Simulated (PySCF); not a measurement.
# SiNH2OF2 (SMILES N[Si]([O])(F)F) at TD-PBE0/6-31G(d) (spherical functions)

Wanted: the excited states of SiNH2OF2. 

The results are computed with PySCF 2.14.0.

6 further runs of the same task are left out: 3 that didn't finish, 3 set aside as unsound or not needed.

### Step 1. The molecule

SiNH2OF2: 7 atoms, total charge 0, spin state doublet. As SMILES, `N[Si]([O])(F)F`. Geometry: relaxed at PBE0-D4/def2-TZVP. This is one conformer, not always the lowest.

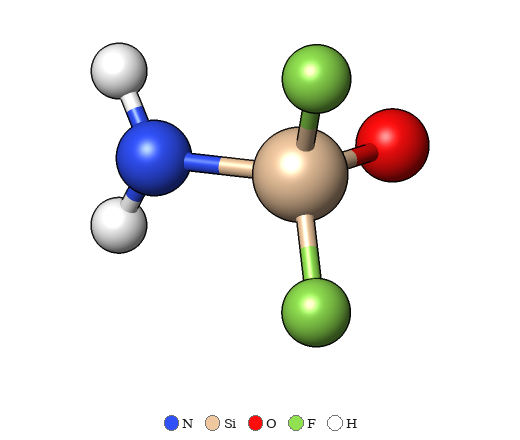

Viewed from a chosen angle; nitrogen blue, silicon light orange, oxygen red, fluorine green, hydrogen white.

### Step 2. The excited states at TD-PBE0/6-31G(d) (spherical functions)

File run.py:

```python
from pyscf import gto, dft, tdscf

mol = gto.M(
    atom='''
N     -0.637216     1.164071     1.386303
Si     0.583547    -0.875699    -0.767985
O     -1.011003    -0.182359    -3.273195
F      0.211838    -3.683832     0.150044
F      3.514702    -0.434826    -1.051444
H     -2.366882     0.870597     2.129721
H     -0.179524     3.013168     1.340005
''',
    spin=1,
    basis='6-31g*',
    verbose=4,
    unit='bohr',
    charge=0,
    max_memory=1860,
)

calc0 = dft.UKS(mol, xc='pbe0')
calc0.conv_tol = 1e-10
calc0.grids.level = 0
calc0.kernel()
if not calc0.converged:
    calc0 = calc0.newton().run(calc0.mo_coeff, calc0.mo_occ)

e_final = calc0.e_tot
print('E(%s) = %.9f' % ('PBE0', e_final))

td = calc0.TDDFT()
td.nstates = 3
td.kernel()
td.analyze()
roots = td.e * 27.211386
osc = td.oscillator_strength()
print('state   eV      nm      f')
for i, (w, f) in enumerate(zip(roots, osc), 1):
    print('%3d %9.4f %8.1f %9.5f' % (i, w, 1239.842 / w, f))
```

Launch:

```console
$ OMP_NUM_THREADS=1 python run.py
```

Output:

```text
PySCF version 2.14.0

[INPUT] num. atoms = 7
[INPUT] num. electrons = 49
[INPUT] charge = 0
[INPUT] spin (= nelec alpha-beta = 2S) = 1
[INPUT] symmetry False subgroup None
[INPUT] Mole.unit = bohr
[INPUT] Symbol           X                Y                Z      unit          X                Y                Z       unit  Magmom
[INPUT]  1 N     -0.337200185634   0.615999845093   0.733599955030 AA   -0.637216000000   1.164071000000   1.386303000000 Bohr   0.0
[INPUT]  2 Si     0.308799773901  -0.463399954425  -0.406400160328 AA    0.583547000000  -0.875699000000  -0.767985000000 Bohr   0.0
[INPUT]  3 O     -0.534999747772  -0.096500227006  -1.732100200897 AA   -1.011003000000  -0.182359000000  -3.273195000000 Bohr   0.0
[INPUT]  4 F      0.112099842007  -1.949399943258   0.079399865435 AA    0.211838000000  -3.683832000000   0.150044000000 Bohr   0.0
[INPUT]  5 F      1.859900201575  -0.230100009915  -0.556400203359 AA    3.514702000000  -0.434826000000  -1.051444000000 Bohr   0.0
[INPUT]  6 H     -1.252500015337   0.460700092295   1.126999818818 AA   -2.366882000000   0.870597000000   2.129721000000 Bohr   0.0
[INPUT]  7 H     -0.095000009613   1.594499838273   0.709100108519 AA   -0.179524000000   3.013168000000   1.340005000000 Bohr   0.0

nuclear repulsion = 256.284903878062
number of shells = 36
number of NR pGTOs = 167
number of NR cGTOs = 78
basis = 6-31g*
ecp = {}

******** <class 'pyscf.dft.uks.UKS'> ********
method = UKS
initial guess = minao
damping factor = 0
level_shift factor = 0
DIIS = <class 'pyscf.scf.diis.CDIIS'>
diis_start_cycle = 1
diis_space = 8
diis_damp = 0
SCF conv_tol = 1e-10
SCF conv_tol_grad = None
SCF max_cycles = 50
direct_scf = True
direct_scf_tol = 1e-13
number electrons alpha = 25  beta = 24
XC library pyscf.dft.libxc version 7.0.0
[... 82 lines left out ...]
converged SCF energy = -620.021808695479  <S^2> = 0.75634796  2S+1 = 2.0063379
[... 2 lines left out ...]
******** <class 'pyscf.tdscf.uks.TDDFT'> for <class 'pyscf.dft.uks.UKS'> ********
nstates = 3
deg_eia_thresh = 1.000e-03
wfnsym = None
conv_tol = 1e-05
eigh lindep = 1e-12
eigh level_shift = 0
eigh max_cycle = 100

Excitation energies (eV)
[0.80483474 2.2986227  3.29831828]

** Excitation energies and oscillator strengths **
      23b ->   25b      0.99874
      18b ->   25b      0.12239
      22b ->   25b     -0.69518
      24b ->   25b     -0.69510
      22b ->   25b      0.68841
      24b ->   25b     -0.70850

** Transition electric dipole moments (AU) **
state          X           Y           Z        Dip. S.      Osc.
  1        -0.0383     -0.0374      0.0143      0.0031      0.0001
  2         0.0082     -0.2258     -0.5874      0.3961      0.0223
  3        -0.0357     -0.3297     -0.9886      1.0873      0.0879

** Transition velocity dipole moments (imaginary part, AU) **
state          X           Y           Z        Dip. S.      Osc.
  1        -0.0031     -0.0031      0.0011      0.0000      0.0005
  2        -0.0006     -0.0149     -0.0419      0.0020      0.0156
  3        -0.0040     -0.0407     -0.1212      0.0164      0.0900

** Transition magnetic dipole moments (imaginary part, AU) **
state          X           Y           Z
  1        -0.4244      0.2300     -0.5464
  2        -0.3489     -0.3416      0.1269
  3         0.4192      0.4113     -0.1527
state   eV      nm      f
  1    0.8048   1540.5   0.00006
  2    2.2986    539.4   0.02231
  3    3.2983    375.9   0.08786
```

It took 77 s on 1 thread of Arm Neoverse V1, shared host; peak memory 0.37 GiB.

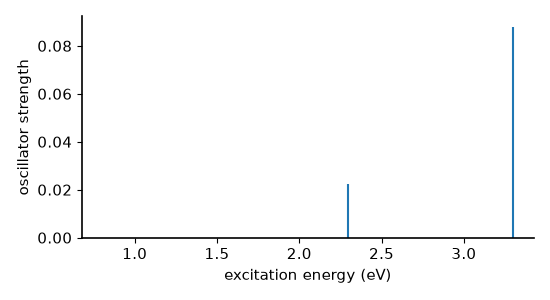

Vertical excitations as sticks.

The roots found:

```
excited state  energy (eV)  strength
            1        0.805    0.0001
            2        2.299    0.0223
            3        3.298    0.0879
```

### Step 3. Outcome

Level: TD-PBE0/6-31G* (spherical functions).

| quantity | value |
| --- | --- |
| ground-state or mean-field energy | -620.02181 Eh |
| dipole moment (PBE0 Kohn–Sham density) | 3.16 D |
| HOMO energy (PBE0 Kohn–Sham orbitals) (highest over α and β) | -8.66 eV |
| LUMO energy (PBE0 Kohn–Sham orbitals) (lowest over α and β) | -4.55 eV |
| ⟨S²⟩ of the reference determinant | 0.756 |
| lowest excitation energy | 0.80 eV |

The brightest of the 3 transitions from the ground state lies at 3.30 eV (376 nm, f = 0.088); the lowest, at 0.80 eV, has f = 0.000.
